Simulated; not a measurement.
## Electronic structure of C2H7GaO in real space

| atom | x (Å) | y (Å) | z (Å) |
| --- | --- | --- | --- |
| C | -0.8615 | 1.0686 | 0.3296 |
| C | -0.4362 | -0.3613 | 0.1644 |
| O | 0.6451 | -0.7288 | 1.0984 |
| Ga | 0.8494 | -0.9666 | -1.2029 |
| H | -1.6885 | 1.2922 | -0.3487 |
| H | -1.2026 | 1.2744 | 1.3517 |
| H | -0.0508 | 1.7646 | 0.0892 |
| H | -1.2524 | -1.0472 | 0.3914 |
| H | 1.1157 | 0.0762 | 1.3384 |
| H | 1.9388 | 0.0998 | -1.5925 |
| H | 0.9431 | -2.4720 | -1.6190 |

Geometry: PBE0-D4/def2-TZVP.

The calculation used RKS PBE0-D4/def2-TZVPP.

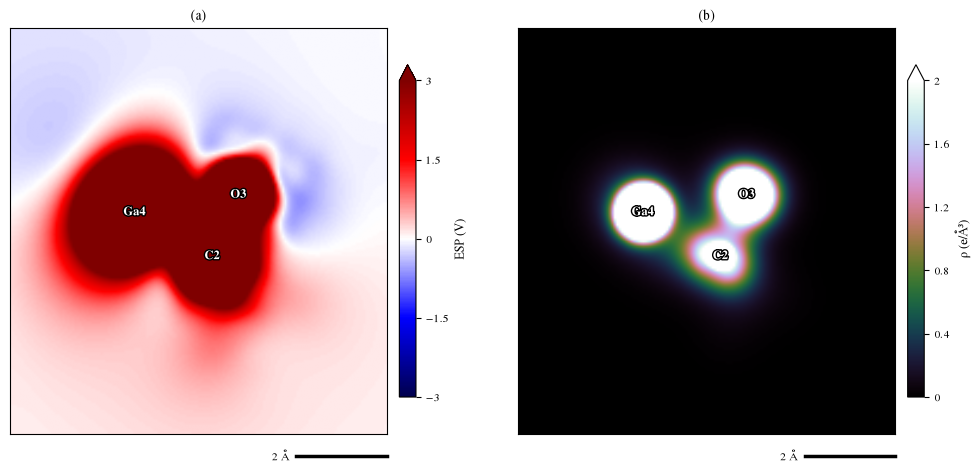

Figure 1. (a) electrostatic potential; (b) total electron density on the plane of atoms O3, C2 and Ga4.

> What does the map show?

Atoms in the plane: C, O and Ga.
C–O (1.48 Å): ρ is about 1.7 e/Å³ halfway, with its minimum of 1.5 e/Å³ about 0.5 Å from C.
C–Ga (1.97 Å): ρ at the midpoint is about 0.76 e/Å³.
In this plane, outside the dense part of the molecule, the potential is most negative (−0.6 V) near O3.

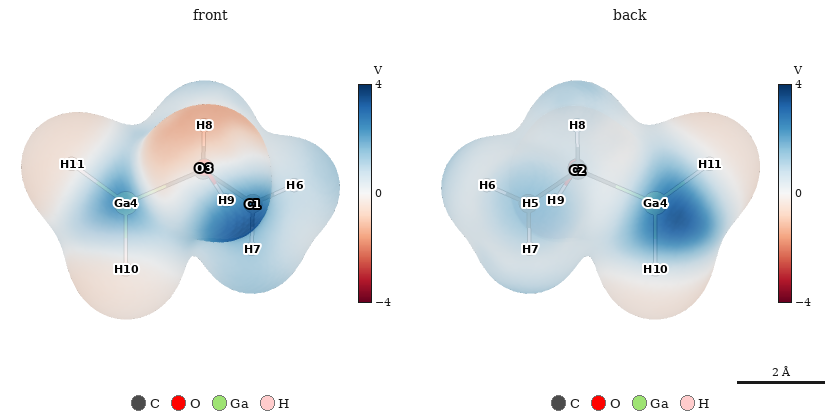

Figure 2. The electrostatic potential painted on the density surface at 0.004 e/bohr³, seen from the front and from behind; red is negative and blue positive.

> Where is the surface potential most negative and most positive?

The most negative region (about −1.4 V) lies over O3, the most positive (about +3.4 V) over Ga4 and H9. O3 is a likely acceptor of a hydrogen bond.

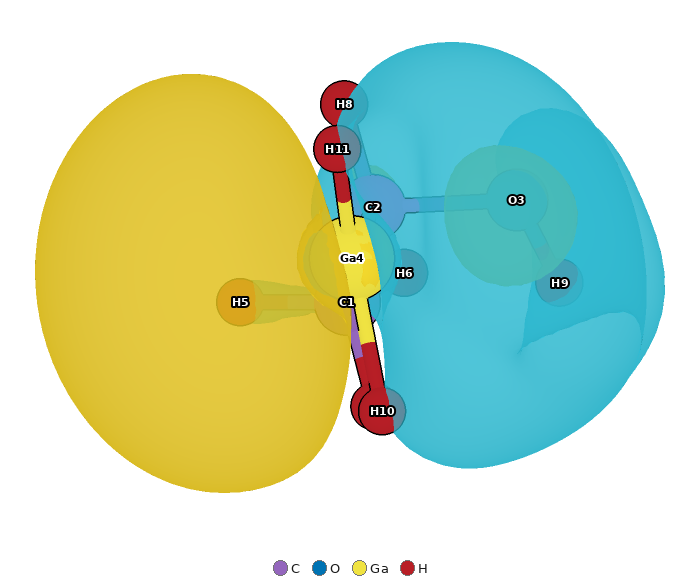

Figure 3. One frontier orbital at ±0.06 Å⁻³ᐟ² (yellow and cyan are the two phases), seen at an oblique angle.

> Which orbital is it: HOMO or LUMO?

The LUMO, at −0.80 eV. It lies mainly on Ga4 (about 70 %) and O3 (about 10 %).

Time and hardware: the PBE0-D4/def2-TZVPP single point behind this (11 atoms in its input) took 4.1 s (wall time) on 2 threads of AMD EPYC 7R13. Command: `dft run in.yaml --threads 2 --pin off --events-out ev --progress --plain --max-ram 32768MiB --backend cpu`. The host was shared, and the program was a development build.
